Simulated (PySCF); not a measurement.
C₄BiN₄ (charge −1)

Input

```
mol = gto.M(atom='''
Bi    -0.00421     0.89660    -0.04767
C      1.72171     0.66096     1.69776
N      2.55004     0.75158     2.51373
C     -1.21007    -0.52922     1.19808
N     -1.87945    -1.17867     1.89032
C      1.14440    -0.68802    -1.14673
N      1.79273    -1.42384    -1.76897
C     -1.73891     0.57881    -1.77007
N     -2.55436     0.69039    -2.59699''',
    basis={'Bi': 'def2-SVP', 'C': 'def2-SVP', 'N': 'def2-SVP'},
    ecp={'Bi': 'def2-SVP'},
    charge=-1, spin=0)
mf = dft.RKS(mol, xc='PBE0')
mf.grids.atom_grid = (75, 302)  # f atoms: at least (60, 302), unpruned
mf = mf.density_fit()  # Bi def2-universal-JKFIT, C def2-universal-JKFIT, N def2-universal-JKFIT
mf.conv_tol = 1e-09; mf.max_cycle = 55
mf.kernel(dm0)
```

Command:

```sh
OMP_NUM_THREADS=4 python run.py
```

Core potentials replace the inner electrons of Bi.

Method: PySCF, RKS PBE0, Bi def2-SVP with ECP60, C def2-SVP, N def2-SVP; non-relativistic Hamiltonian with scalar-relativistic core potentials where named; density fitting.

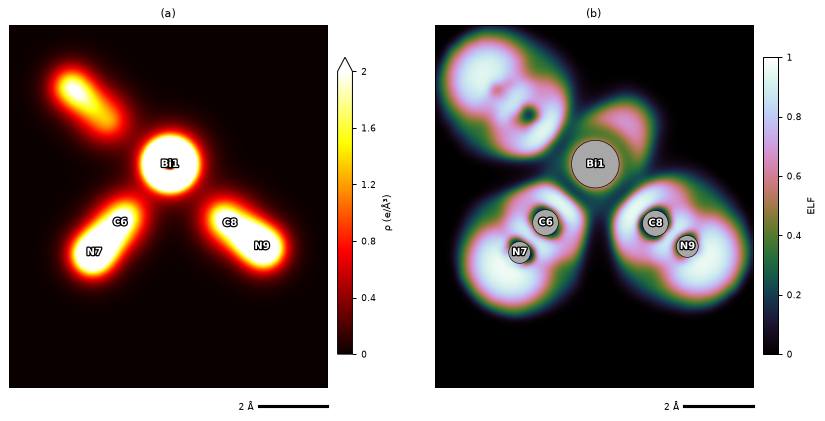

Figure 1. (a) electron density; (b) electron localisation function on the plane of atoms C6, Bi1 and C8. Grey discs cover the atomic cores in the ELF map.

Read the bonding off the picture.

- Atoms in the plane: Bi, C and N.
- C–N (1.16 Å): ρ at the midpoint is about 3.5 e/Å³; the ELF peaks at about 0.85 between the atoms (a short, multiple covalent bond).
- C–Bi (2.24 Å): the density is about 0.62 e/Å³ at the midpoint; the ELF peaks at about 0.95 in the valence shell of C, 0.7 Å from its nucleus, and drops to about 0.20 between the two atoms.
- C–Bi (2.47 Å): the density is about 0.41 e/Å³ at the midpoint; the ELF peaks at about 0.95 in the valence shell of C, 0.7 Å from its nucleus, and drops to about 0.20 between the two atoms.
- The ELF also peaks beside N7, N9 and N3, away from the bonds: lone-pair regions.

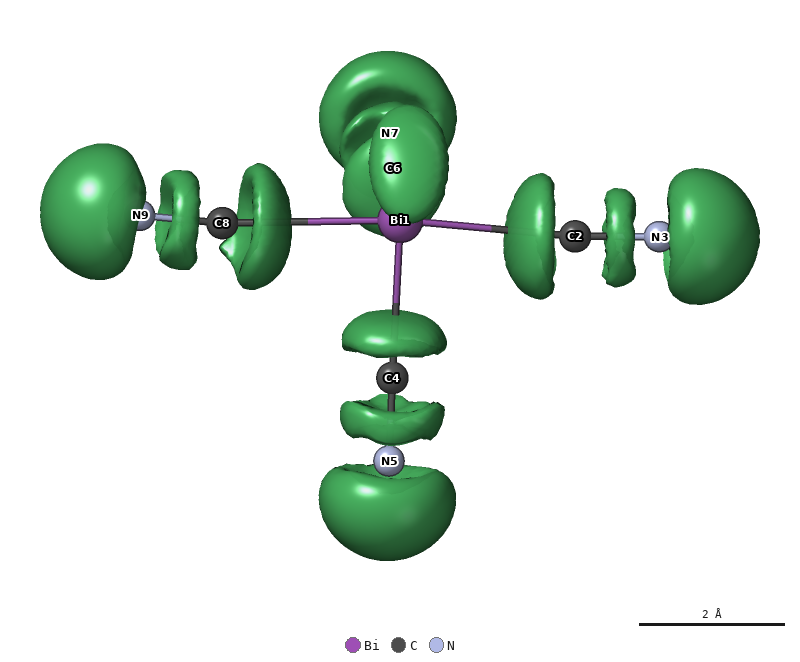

Figure 2. Isosurface of the electron localisation function at 0.8 (green), seen at a tilt. Only the valence region is drawn (cores and ρ < 0.01 e/Å³ removed).

Where are the electrons localised?

The surface consists of four regions between bonded C–N atoms (shared pairs), four lobes of the valence shell of C pointing towards Bi (polar bonds), one lobe on Bi, pointing away from the bonds (lone pairs) and four lobes on N, pointing away from the bonds (lone pairs).

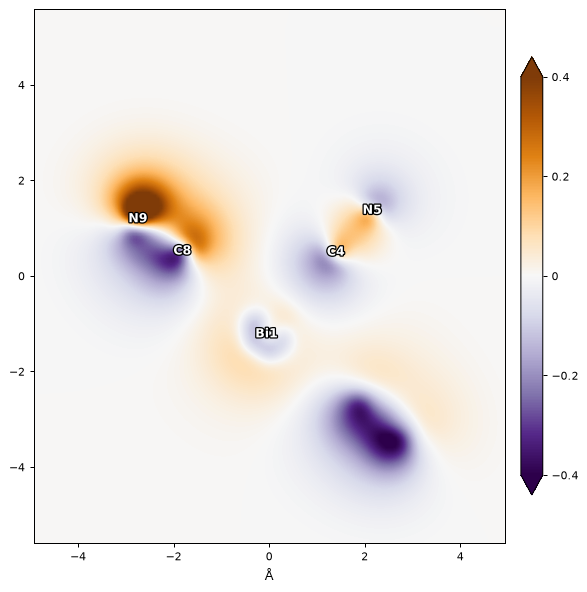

Figure 3. The HOMO−1 on the plane of atoms C4, Bi1 and C8 (values in Å⁻³ᐟ²; the overall sign is arbitrary).

Where does this orbital lie, and at what energy?

It lies mainly on N9 (about 30 %), N3 (about 25 %), C2 (about 20 %) and C8 (about 20 %). Its energy is −5.31 eV.

Run time: the PySCF run behind this (9 atoms in its input) took 46 s of wall time on 4 threads of AMD EPYC (Zen 3). The host was shared with other jobs, which can slow a run.
